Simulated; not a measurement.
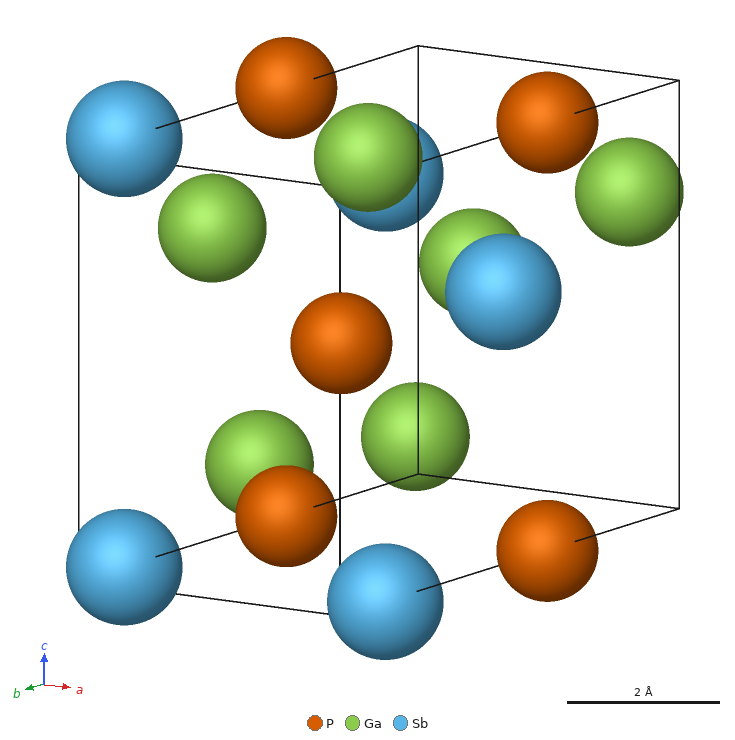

A spheres-only picture of a crystal structure, seen from a general direction. The conventional unit cell is drawn as a box.

Ga2SbP, space group Pmn2_1 (No. 31), a = 4.10 Å, b = 8.21 Å, c = 5.76 Å, α = 90.00°, β = 90.00°, γ = 90.00°.

Electronic-structure method: difference of finished runs, DFT, PBE0, plane waves, PAW. Parameters: 420 eV cutoff.

**Metal or not?**

A semiconductor at this level, with a gap of 1.65 eV.

Provenance: a structure type filled with these elements by a generator (whether the compound takes this form wasn't checked). Earlier steps of the study may have refined or changed the cell and positions. It went into a calculation with the program.
